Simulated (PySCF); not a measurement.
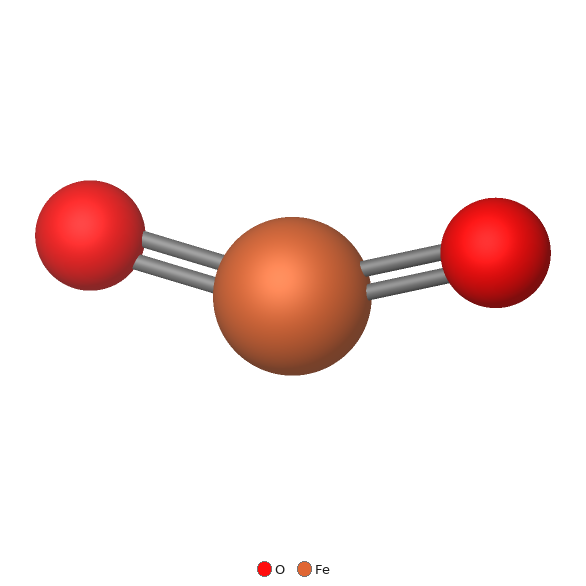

Charge 0, singlet. The computed structure is the end point of a PBE0-D3(BJ)/def2-SVP optimisation. No frequency run is at hand to confirm it as a minimum. Other spin states may lie lower. Level of theory: PBE0-D3(BJ)/def2-SVP, gas phase (PySCF 2.14.0).

Q: Give the rotational constants at this level.

A: 179.308, 7.171, 6.895 GHz.

Run time: the PBE0-D3(BJ)/def2-SVP geometry optimisation behind this (3 atoms in its input) took 16 s of wall time on one thread of Arm Neoverse V2, with a peak memory of 0.28 GiB. The host was shared, so the time is rough.
